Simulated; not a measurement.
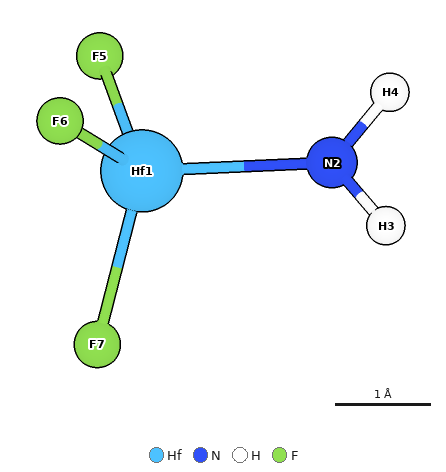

Fig. 1: The structure as given in the input (ball-and-stick view, seen at a tilt; atoms are numbered from 1 in the order of the input). Sticks mark near contacts.

**HfNH₂F₃: molecular dynamics (part 1 of 3)**

System: HfNH₂F₃.
Method: RKS PBE0/def2-SVP.

It belongs to a series of runs on one base structure; here: dynamics from the start. Figures and captions count atoms from 1; the log counts them from 0 in places.

The input
```yaml
crystal:
  periodic: [false, false, false]
  atoms:
    - { symbol: Hf, position_ang: [0.015003, -0.011976, 0.034603] }
    - { symbol: "N", position_ang: [0.013169, -0.017592, 2.052057] }
    - { symbol: H, position_ang: [-0.779708, -0.246254, 2.648449] }
    - { symbol: H, position_ang: [0.794804, 0.245547, 2.648966] }
    - { symbol: F, position_ang: [1.84423, 0.036449, -0.522847] }
    - { symbol: F, position_ang: [-0.918787, 1.539519, -0.593332] }
    - { symbol: F, position_ang: [-0.966812, -1.545694, -0.555795] }
basis:
  gaussian: { orbitals: def2-SVP }
hamiltonian:
  xc: pbe0
md:
  timestep: 0.5
  n_steps: 150
  ensemble: nvt_langevin
  temperature: 500.0
  initial_velocities: maxwell_boltzmann
  seed: 451056
  friction: 0.01
```

Machine: 2 threads of Arm Neoverse V2, 24 GiB of memory available, shared host.

Command:
```bash
dft run input.yaml --threads 2 --pin off --max-ram 3072MiB --backend cpu --events-out ev --progress --plain --runs-dir out
```

Output
```
Engine: dft, aarch64-unknown-linux-gnu
Functional definition: PBE0
  parameter a = 0.25
  parameter kappa = 0.804
  parameter beta = 0.06672455060314922
  exchange = (1 - a)*pbe_x(kappa = kappa, mu = beta*pi^2/3) + a*exact_x
  correlation = pbe_c(beta = beta)
1026 factors; integrals over basis functions are off by at most 3.4e-4 eV
mean field evaluation 1: about -10959.6864 eV, gradient 7.8e1 eV
mean field evaluation 2: about -10926.2395 eV, gradient 1.5e2 eV
mean field evaluation 4: about -10970.4961 eV, gradient 3.4e0 eV
mean field evaluation 8: about -10970.5668 eV, gradient 2.8e-1 eV
mean field evaluation 16: about -10970.5669 eV, gradient 3.4e-5 eV
mean field -10970.56692574 eV, -403.1608984037 hartree, gradient 3.3e-5 eV, S^2 0.000000; 0 other end points of the search recorded, 0 dependent functions left out
the calculation of the forces begins
reference -10970.56698202 eV, -403.1609004719 hartree; 24, 24 occupied and 74, 74 virtual orbitals, 1026 factors
md step     0: t =     0.00 fs  T =   428.6 K  F+E_penalty+E_count = -10970.56692574 eV  E_kin = 0.387780 eV  (28 SCF iters)
these checks for a lower state are left out or cut short: starts, cluster_reference, orbital_swaps, neighbouring_geometries, increment
1026 factors; integrals over basis functions are off by at most 3.4e-4 eV
mean field -10970.56021074 eV, -403.1606516319 hartree, gradient 1.1e-5 eV, S^2 0.000000; 0 other end points of the search recorded, 0 dependent functions left out
the calculation of the forces begins
reference -10970.56026702 eV, -403.1606537002 hartree; 24, 24 occupied and 74, 74 virtual orbitals, 1026 factors
md step     1: t =     0.50 fs  T =   438.1 K  F+E_penalty+E_count = -10970.56021074 eV  E_kin = 0.396365 eV  (31 SCF iters)
[... from here on the SCF iterations and repeated set-up lines of each step are left out, up to the last step ...]
md step     2: t =     1.00 fs  T =   425.0 K  F+E_penalty+E_count = -10970.54204785 eV  E_kin = 0.384586 eV  (31 SCF iters)
md step     3: t =     1.50 fs  T =   382.1 K  F+E_penalty+E_count = -10970.51915349 eV  E_kin = 0.345695 eV  (30 SCF iters)
md step     4: t =     2.00 fs  T =   385.7 K  F+E_penalty+E_count = -10970.50310779 eV  E_kin = 0.348996 eV  (30 SCF iters)
md step     5: t =     2.50 fs  T =   393.5 K  F+E_penalty+E_count = -10970.49933654 eV  E_kin = 0.356024 eV  (31 SCF iters)
md step     6: t =     3.00 fs  T =   396.9 K  F+E_penalty+E_count = -10970.50628666 eV  E_kin = 0.359151 eV  (30 SCF iters)
md step     7: t =     3.50 fs  T =   404.4 K  F+E_penalty+E_count = -10970.51885058 eV  E_kin = 0.365865 eV  (31 SCF iters)
md step     8: t =     4.00 fs  T =   399.8 K  F+E_penalty+E_count = -10970.52740157 eV  E_kin = 0.361724 eV  (31 SCF iters)
md step     9: t =     4.50 fs  T =   410.9 K  F+E_penalty+E_count = -10970.52429328 eV  E_kin = 0.371752 eV  (30 SCF iters)
md step    10: t =     5.00 fs  T =   361.6 K  F+E_penalty+E_count = -10970.50664705 eV  E_kin = 0.327208 eV  (30 SCF iters)
md step    11: t =     5.50 fs  T =   338.7 K  F+E_penalty+E_count = -10970.47754477 eV  E_kin = 0.306444 eV  (31 SCF iters)
md step    12: t =     6.00 fs  T =   282.6 K  F+E_penalty+E_count = -10970.44593702 eV  E_kin = 0.255737 eV  (31 SCF iters)
md step    13: t =     6.50 fs  T =   240.8 K  F+E_penalty+E_count = -10970.42566513 eV  E_kin = 0.217898 eV  (31 SCF iters)
md step    14: t =     7.00 fs  T =   264.8 K  F+E_penalty+E_count = -10970.42249321 eV  E_kin = 0.239574 eV  (31 SCF iters)
md step    15: t =     7.50 fs  T =   274.9 K  F+E_penalty+E_count = -10970.43458410 eV  E_kin = 0.248741 eV  (31 SCF iters)
md step    16: t =     8.00 fs  T =   339.1 K  F+E_penalty+E_count = -10970.45461957 eV  E_kin = 0.306853 eV  (32 SCF iters)
md step    17: t =     8.50 fs  T =   370.4 K  F+E_penalty+E_count = -10970.47070454 eV  E_kin = 0.335164 eV  (31 SCF iters)
md step    18: t =     9.00 fs  T =   422.8 K  F+E_penalty+E_count = -10970.46856281 eV  E_kin = 0.382564 eV  (29 SCF iters)
md step    19: t =     9.50 fs  T =   390.5 K  F+E_penalty+E_count = -10970.44056797 eV  E_kin = 0.353352 eV  (32 SCF iters)
md step    20: t =    10.00 fs  T =   333.3 K  F+E_penalty+E_count = -10970.40007974 eV  E_kin = 0.301621 eV  (31 SCF iters)
md step    21: t =    10.50 fs  T =   314.0 K  F+E_penalty+E_count = -10970.37026691 eV  E_kin = 0.284093 eV  (31 SCF iters)
md step    22: t =    11.00 fs  T =   307.3 K  F+E_penalty+E_count = -10970.35868595 eV  E_kin = 0.278066 eV  (31 SCF iters)
md step    23: t =    11.50 fs  T =   302.1 K  F+E_penalty+E_count = -10970.36503684 eV  E_kin = 0.273382 eV  (32 SCF iters)
md step    24: t =    12.00 fs  T =   308.6 K  F+E_penalty+E_count = -10970.38610112 eV  E_kin = 0.279193 eV  (31 SCF iters)
md step    25: t =    12.50 fs  T =   321.9 K  F+E_penalty+E_count = -10970.40708885 eV  E_kin = 0.291266 eV  (31 SCF iters)
md step    26: t =    13.00 fs  T =   363.3 K  F+E_penalty+E_count = -10970.41850042 eV  E_kin = 0.328733 eV  (32 SCF iters)
md step    27: t =    13.50 fs  T =   360.3 K  F+E_penalty+E_count = -10970.41374074 eV  E_kin = 0.325989 eV  (31 SCF iters)
md step    28: t =    14.00 fs  T =   348.5 K  F+E_penalty+E_count = -10970.39096461 eV  E_kin = 0.315351 eV  (31 SCF iters)
md step    29: t =    14.50 fs  T =   317.9 K  F+E_penalty+E_count = -10970.35610798 eV  E_kin = 0.287622 eV  (32 SCF iters)
md step    30: t =    15.00 fs  T =   317.0 K  F+E_penalty+E_count = -10970.31929040 eV  E_kin = 0.286870 eV  (31 SCF iters)
md step    31: t =    15.50 fs  T =   305.4 K  F+E_penalty+E_count = -10970.29277827 eV  E_kin = 0.276369 eV  (32 SCF iters)
md step    32: t =    16.00 fs  T =   316.7 K  F+E_penalty+E_count = -10970.28715110 eV  E_kin = 0.286536 eV  (32 SCF iters)
md step    33: t =    16.50 fs  T =   322.1 K  F+E_penalty+E_count = -10970.30484067 eV  E_kin = 0.291413 eV  (32 SCF iters)
md step    34: t =    17.00 fs  T =   383.3 K  F+E_penalty+E_count = -10970.34060256 eV  E_kin = 0.346795 eV  (30 SCF iters)
md step    35: t =    17.50 fs  T =   452.5 K  F+E_penalty+E_count = -10970.37858685 eV  E_kin = 0.409393 eV  (31 SCF iters)
md step    36: t =    18.00 fs  T =   473.5 K  F+E_penalty+E_count = -10970.39926350 eV  E_kin = 0.428472 eV  (31 SCF iters)
md step    37: t =    18.50 fs  T =   476.8 K  F+E_penalty+E_count = -10970.38809111 eV  E_kin = 0.431415 eV  (28 SCF iters)
md step    38: t =    19.00 fs  T =   458.0 K  F+E_penalty+E_count = -10970.34630736 eV  E_kin = 0.414421 eV  (31 SCF iters)
md step    39: t =    19.50 fs  T =   438.1 K  F+E_penalty+E_count = -10970.29395079 eV  E_kin = 0.396414 eV  (31 SCF iters)
md step    40: t =    20.00 fs  T =   439.0 K  F+E_penalty+E_count = -10970.26342527 eV  E_kin = 0.397185 eV  (31 SCF iters)
md step    41: t =    20.50 fs  T =   463.7 K  F+E_penalty+E_count = -10970.27186159 eV  E_kin = 0.419592 eV  (32 SCF iters)
md step    42: t =    21.00 fs  T =   548.0 K  F+E_penalty+E_count = -10970.30965757 eV  E_kin = 0.495798 eV  (31 SCF iters)
md step    43: t =    21.50 fs  T =   620.9 K  F+E_penalty+E_count = -10970.35308876 eV  E_kin = 0.561785 eV  (30 SCF iters)
md step    44: t =    22.00 fs  T =   641.4 K  F+E_penalty+E_count = -10970.37908628 eV  E_kin = 0.580333 eV  (31 SCF iters)
md step    45: t =    22.50 fs  T =   638.1 K  F+E_penalty+E_count = -10970.37730142 eV  E_kin = 0.577388 eV  (31 SCF iters)
md step    46: t =    23.00 fs  T =   581.2 K  F+E_penalty+E_count = -10970.34941671 eV  E_kin = 0.525867 eV  (31 SCF iters)
md step    47: t =    23.50 fs  T =   586.1 K  F+E_penalty+E_count = -10970.30250478 eV  E_kin = 0.530320 eV  (31 SCF iters)
md step    48: t =    24.00 fs  T =   553.7 K  F+E_penalty+E_count = -10970.25173677 eV  E_kin = 0.500965 eV  (31 SCF iters)
md step    49: t =    24.50 fs  T =   514.7 K  F+E_penalty+E_count = -10970.21855854 eV  E_kin = 0.465719 eV  (31 SCF iters)
md step    50: t =    25.00 fs  T =   506.7 K  F+E_penalty+E_count = -10970.21547068 eV  E_kin = 0.458440 eV  (33 SCF iters)
md step    51: t =    25.50 fs  T =   543.7 K  F+E_penalty+E_count = -10970.24877934 eV  E_kin = 0.491967 eV  (32 SCF iters)
md step    52: t =    26.00 fs  T =   627.7 K  F+E_penalty+E_count = -10970.31304801 eV  E_kin = 0.567945 eV  (32 SCF iters)
md step    53: t =    26.50 fs  T =   746.0 K  F+E_penalty+E_count = -10970.38538437 eV  E_kin = 0.674959 eV  (32 SCF iters)
md step    54: t =    27.00 fs  T =   847.5 K  F+E_penalty+E_count = -10970.43387925 eV  E_kin = 0.766870 eV  (32 SCF iters)
md step    55: t =    27.50 fs  T =   814.0 K  F+E_penalty+E_count = -10970.43276944 eV  E_kin = 0.736530 eV  (29 SCF iters)
md step    56: t =    28.00 fs  T =   736.6 K  F+E_penalty+E_count = -10970.37705531 eV  E_kin = 0.666460 eV  (32 SCF iters)
md step    57: t =    28.50 fs  T =   668.7 K  F+E_penalty+E_count = -10970.29310491 eV  E_kin = 0.605051 eV  (32 SCF iters)
md step    58: t =    29.00 fs  T =   575.0 K  F+E_penalty+E_count = -10970.22513216 eV  E_kin = 0.520227 eV  (32 SCF iters)
md step    59: t =    29.50 fs  T =   521.1 K  F+E_penalty+E_count = -10970.20866394 eV  E_kin = 0.471496 eV  (33 SCF iters)
md step    60: t =    30.00 fs  T =   581.6 K  F+E_penalty+E_count = -10970.24431587 eV  E_kin = 0.526249 eV  (33 SCF iters)
md step    61: t =    30.50 fs  T =   660.3 K  F+E_penalty+E_count = -10970.30904949 eV  E_kin = 0.597484 eV  (32 SCF iters)
md step    62: t =    31.00 fs  T =   703.5 K  F+E_penalty+E_count = -10970.37155356 eV  E_kin = 0.636523 eV  (32 SCF iters)
md step    63: t =    31.50 fs  T =   731.7 K  F+E_penalty+E_count = -10970.40615219 eV  E_kin = 0.662070 eV  (32 SCF iters)
md step    64: t =    32.00 fs  T =   711.4 K  F+E_penalty+E_count = -10970.40400461 eV  E_kin = 0.643672 eV  (32 SCF iters)
md step    65: t =    32.50 fs  T =   696.3 K  F+E_penalty+E_count = -10970.37236248 eV  E_kin = 0.630011 eV  (32 SCF iters)
md step    66: t =    33.00 fs  T =   668.1 K  F+E_penalty+E_count = -10970.32045306 eV  E_kin = 0.604531 eV  (30 SCF iters)
md step    67: t =    33.50 fs  T =   649.1 K  F+E_penalty+E_count = -10970.26155487 eV  E_kin = 0.587330 eV  (31 SCF iters)
md step    68: t =    34.00 fs  T =   554.5 K  F+E_penalty+E_count = -10970.21913788 eV  E_kin = 0.501754 eV  (31 SCF iters)
md step    69: t =    34.50 fs  T =   567.7 K  F+E_penalty+E_count = -10970.21577181 eV  E_kin = 0.513677 eV  (32 SCF iters)
md step    70: t =    35.00 fs  T =   591.6 K  F+E_penalty+E_count = -10970.25518536 eV  E_kin = 0.535314 eV  (33 SCF iters)
md step    71: t =    35.50 fs  T =   618.2 K  F+E_penalty+E_count = -10970.31910633 eV  E_kin = 0.559388 eV  (32 SCF iters)
md step    72: t =    36.00 fs  T =   654.9 K  F+E_penalty+E_count = -10970.37979834 eV  E_kin = 0.592549 eV  (32 SCF iters)
md step    73: t =    36.50 fs  T =   678.3 K  F+E_penalty+E_count = -10970.41213574 eV  E_kin = 0.613761 eV  (32 SCF iters)
md step    74: t =    37.00 fs  T =   702.5 K  F+E_penalty+E_count = -10970.40103897 eV  E_kin = 0.635596 eV  (30 SCF iters)
md step    75: t =    37.50 fs  T =   671.0 K  F+E_penalty+E_count = -10970.34270052 eV  E_kin = 0.607165 eV  (31 SCF iters)
md step    76: t =    38.00 fs  T =   556.4 K  F+E_penalty+E_count = -10970.25581877 eV  E_kin = 0.503409 eV  (32 SCF iters)
md step    77: t =    38.50 fs  T =   486.8 K  F+E_penalty+E_count = -10970.18200331 eV  E_kin = 0.440493 eV  (32 SCF iters)
md step    78: t =    39.00 fs  T =   485.0 K  F+E_penalty+E_count = -10970.17085984 eV  E_kin = 0.438793 eV  (33 SCF iters)
md step    79: t =    39.50 fs  T =   550.0 K  F+E_penalty+E_count = -10970.22545862 eV  E_kin = 0.497610 eV  (32 SCF iters)
md step    80: t =    40.00 fs  T =   641.3 K  F+E_penalty+E_count = -10970.29866643 eV  E_kin = 0.580248 eV  (31 SCF iters)
md step    81: t =    40.50 fs  T =   740.5 K  F+E_penalty+E_count = -10970.35403930 eV  E_kin = 0.669991 eV  (31 SCF iters)
md step    82: t =    41.00 fs  T =   768.6 K  F+E_penalty+E_count = -10970.36858352 eV  E_kin = 0.695436 eV  (31 SCF iters)
md step    83: t =    41.50 fs  T =   756.2 K  F+E_penalty+E_count = -10970.34206552 eV  E_kin = 0.684197 eV  (31 SCF iters)
md step    84: t =    42.00 fs  T =   719.6 K  F+E_penalty+E_count = -10970.29048910 eV  E_kin = 0.651129 eV  (31 SCF iters)
md step    85: t =    42.50 fs  T =   669.6 K  F+E_penalty+E_count = -10970.23376620 eV  E_kin = 0.605880 eV  (31 SCF iters)
md step    86: t =    43.00 fs  T =   592.5 K  F+E_penalty+E_count = -10970.18950554 eV  E_kin = 0.536129 eV  (31 SCF iters)
md step    87: t =    43.50 fs  T =   578.1 K  F+E_penalty+E_count = -10970.17513238 eV  E_kin = 0.523083 eV  (32 SCF iters)
md step    88: t =    44.00 fs  T =   585.5 K  F+E_penalty+E_count = -10970.19319885 eV  E_kin = 0.529816 eV  (31 SCF iters)
md step    89: t =    44.50 fs  T =   609.8 K  F+E_penalty+E_count = -10970.23753068 eV  E_kin = 0.551740 eV  (31 SCF iters)
md step    90: t =    45.00 fs  T =   610.7 K  F+E_penalty+E_count = -10970.29687241 eV  E_kin = 0.552572 eV  (31 SCF iters)
md step    91: t =    45.50 fs  T =   678.5 K  F+E_penalty+E_count = -10970.35418470 eV  E_kin = 0.613881 eV  (31 SCF iters)
md step    92: t =    46.00 fs  T =   668.5 K  F+E_penalty+E_count = -10970.38417889 eV  E_kin = 0.604845 eV  (31 SCF iters)
md step    93: t =    46.50 fs  T =   628.6 K  F+E_penalty+E_count = -10970.37074642 eV  E_kin = 0.568803 eV  (31 SCF iters)
md step    94: t =    47.00 fs  T =   592.5 K  F+E_penalty+E_count = -10970.31514047 eV  E_kin = 0.536108 eV  (29 SCF iters)
md step    95: t =    47.50 fs  T =   508.0 K  F+E_penalty+E_count = -10970.24215879 eV  E_kin = 0.459653 eV  (31 SCF iters)
md step    96: t =    48.00 fs  T =   448.0 K  F+E_penalty+E_count = -10970.19513639 eV  E_kin = 0.405366 eV  (32 SCF iters)
md step    97: t =    48.50 fs  T =   411.2 K  F+E_penalty+E_count = -10970.20063356 eV  E_kin = 0.372067 eV  (31 SCF iters)
md step    98: t =    49.00 fs  T =   437.9 K  F+E_penalty+E_count = -10970.25447068 eV  E_kin = 0.396244 eV  (31 SCF iters)
md step    99: t =    49.50 fs  T =   534.2 K  F+E_penalty+E_count = -10970.32512894 eV  E_kin = 0.483337 eV  (31 SCF iters)
md step   100: t =    50.00 fs  T =   584.5 K  F+E_penalty+E_count = -10970.37137101 eV  E_kin = 0.528850 eV  (31 SCF iters)
md step   101: t =    50.50 fs  T =   545.6 K  F+E_penalty+E_count = -10970.37268090 eV  E_kin = 0.493678 eV  (31 SCF iters)
md step   102: t =    51.00 fs  T =   521.5 K  F+E_penalty+E_count = -10970.33812370 eV  E_kin = 0.471821 eV  (30 SCF iters)
md step   103: t =    51.50 fs  T =   467.2 K  F+E_penalty+E_count = -10970.28578892 eV  E_kin = 0.422770 eV  (31 SCF iters)
md step   104: t =    52.00 fs  T =   390.6 K  F+E_penalty+E_count = -10970.23877295 eV  E_kin = 0.353465 eV  (31 SCF iters)
md step   105: t =    52.50 fs  T =   391.6 K  F+E_penalty+E_count = -10970.21118623 eV  E_kin = 0.354302 eV  (31 SCF iters)
md step   106: t =    53.00 fs  T =   408.1 K  F+E_penalty+E_count = -10970.21171039 eV  E_kin = 0.369269 eV  (31 SCF iters)
md step   107: t =    53.50 fs  T =   448.0 K  F+E_penalty+E_count = -10970.24278401 eV  E_kin = 0.405380 eV  (31 SCF iters)
md step   108: t =    54.00 fs  T =   529.8 K  F+E_penalty+E_count = -10970.29325971 eV  E_kin = 0.479360 eV  (31 SCF iters)
md step   109: t =    54.50 fs  T =   595.8 K  F+E_penalty+E_count = -10970.34725668 eV  E_kin = 0.539052 eV  (31 SCF iters)
md step   110: t =    55.00 fs  T =   594.3 K  F+E_penalty+E_count = -10970.38476994 eV  E_kin = 0.537704 eV  (31 SCF iters)
md step   111: t =    55.50 fs  T =   604.7 K  F+E_penalty+E_count = -10970.38687469 eV  E_kin = 0.547171 eV  (30 SCF iters)
md step   112: t =    56.00 fs  T =   558.0 K  F+E_penalty+E_count = -10970.34488790 eV  E_kin = 0.504915 eV  (31 SCF iters)
md step   113: t =    56.50 fs  T =   457.5 K  F+E_penalty+E_count = -10970.27737434 eV  E_kin = 0.413935 eV  (30 SCF iters)
md step   114: t =    57.00 fs  T =   438.7 K  F+E_penalty+E_count = -10970.22820757 eV  E_kin = 0.396914 eV  (31 SCF iters)
md step   115: t =    57.50 fs  T =   469.2 K  F+E_penalty+E_count = -10970.22681772 eV  E_kin = 0.424502 eV  (32 SCF iters)
md step   116: t =    58.00 fs  T =   486.3 K  F+E_penalty+E_count = -10970.27041272 eV  E_kin = 0.440009 eV  (31 SCF iters)
md step   117: t =    58.50 fs  T =   601.2 K  F+E_penalty+E_count = -10970.33154144 eV  E_kin = 0.543995 eV  (31 SCF iters)
md step   118: t =    59.00 fs  T =   627.0 K  F+E_penalty+E_count = -10970.37487876 eV  E_kin = 0.567341 eV  (31 SCF iters)
md step   119: t =    59.50 fs  T =   624.0 K  F+E_penalty+E_count = -10970.37968900 eV  E_kin = 0.564566 eV  (31 SCF iters)
md step   120: t =    60.00 fs  T =   571.7 K  F+E_penalty+E_count = -10970.34838658 eV  E_kin = 0.517286 eV  (30 SCF iters)
md step   121: t =    60.50 fs  T =   523.4 K  F+E_penalty+E_count = -10970.29599595 eV  E_kin = 0.473612 eV  (31 SCF iters)
md step   122: t =    61.00 fs  T =   482.5 K  F+E_penalty+E_count = -10970.23892870 eV  E_kin = 0.436578 eV  (31 SCF iters)
md step   123: t =    61.50 fs  T =   454.8 K  F+E_penalty+E_count = -10970.19301442 eV  E_kin = 0.411532 eV  (31 SCF iters)
md step   124: t =    62.00 fs  T =   386.1 K  F+E_penalty+E_count = -10970.17312797 eV  E_kin = 0.349313 eV  (32 SCF iters)
md step   125: t =    62.50 fs  T =   394.0 K  F+E_penalty+E_count = -10970.18223927 eV  E_kin = 0.356456 eV  (31 SCF iters)
md step   126: t =    63.00 fs  T =   418.6 K  F+E_penalty+E_count = -10970.21509088 eV  E_kin = 0.378800 eV  (30 SCF iters)
md step   127: t =    63.50 fs  T =   479.1 K  F+E_penalty+E_count = -10970.26505651 eV  E_kin = 0.433504 eV  (31 SCF iters)
md step   128: t =    64.00 fs  T =   550.9 K  F+E_penalty+E_count = -10970.31043483 eV  E_kin = 0.498475 eV  (30 SCF iters)
md step   129: t =    64.50 fs  T =   612.4 K  F+E_penalty+E_count = -10970.32965285 eV  E_kin = 0.554147 eV  (30 SCF iters)
md step   130: t =    65.00 fs  T =   567.5 K  F+E_penalty+E_count = -10970.30631324 eV  E_kin = 0.513475 eV  (31 SCF iters)
md step   131: t =    65.50 fs  T =   533.9 K  F+E_penalty+E_count = -10970.24046153 eV  E_kin = 0.483094 eV  (31 SCF iters)
md step   132: t =    66.00 fs  T =   457.7 K  F+E_penalty+E_count = -10970.16395313 eV  E_kin = 0.414125 eV  (31 SCF iters)
md step   133: t =    66.50 fs  T =   415.3 K  F+E_penalty+E_count = -10970.12791382 eV  E_kin = 0.375804 eV  (29 SCF iters)
md step   134: t =    67.00 fs  T =   479.8 K  F+E_penalty+E_count = -10970.15712152 eV  E_kin = 0.434120 eV  (31 SCF iters)
md step   135: t =    67.50 fs  T =   514.4 K  F+E_penalty+E_count = -10970.22486381 eV  E_kin = 0.465466 eV  (31 SCF iters)
md step   136: t =    68.00 fs  T =   594.9 K  F+E_penalty+E_count = -10970.28523150 eV  E_kin = 0.538321 eV  (30 SCF iters)
md step   137: t =    68.50 fs  T =   624.4 K  F+E_penalty+E_count = -10970.30560790 eV  E_kin = 0.564933 eV  (30 SCF iters)
md step   138: t =    69.00 fs  T =   571.2 K  F+E_penalty+E_count = -10970.28518787 eV  E_kin = 0.516860 eV  (31 SCF iters)
md step   139: t =    69.50 fs  T =   534.4 K  F+E_penalty+E_count = -10970.24068895 eV  E_kin = 0.483530 eV  (31 SCF iters)
md step   140: t =    70.00 fs  T =   493.8 K  F+E_penalty+E_count = -10970.18722488 eV  E_kin = 0.446782 eV  (31 SCF iters)
md step   141: t =    70.50 fs  T =   418.3 K  F+E_penalty+E_count = -10970.14131217 eV  E_kin = 0.378493 eV  (31 SCF iters)
md step   142: t =    71.00 fs  T =   379.0 K  F+E_penalty+E_count = -10970.11665101 eV  E_kin = 0.342940 eV  (32 SCF iters)
md step   143: t =    71.50 fs  T =   382.3 K  F+E_penalty+E_count = -10970.11998636 eV  E_kin = 0.345902 eV  (32 SCF iters)
md step   144: t =    72.00 fs  T =   425.2 K  F+E_penalty+E_count = -10970.14713500 eV  E_kin = 0.384773 eV  (32 SCF iters)
md step   145: t =    72.50 fs  T =   495.2 K  F+E_penalty+E_count = -10970.19010461 eV  E_kin = 0.448069 eV  (31 SCF iters)
md step   146: t =    73.00 fs  T =   563.3 K  F+E_penalty+E_count = -10970.23997740 eV  E_kin = 0.509705 eV  (31 SCF iters)
md step   147: t =    73.50 fs  T =   574.3 K  F+E_penalty+E_count = -10970.27745585 eV  E_kin = 0.519666 eV  (31 SCF iters)
md step   148: t =    74.00 fs  T =   575.6 K  F+E_penalty+E_count = -10970.28926826 eV  E_kin = 0.520793 eV  (31 SCF iters)
```

Time and hardware: the PBE0/def2-SVP dynamics run behind this (7 atoms in its input) took 5.7 min of wall time on 2 threads of Arm Neoverse V2. The machine was shared with other jobs. The program was a development build.
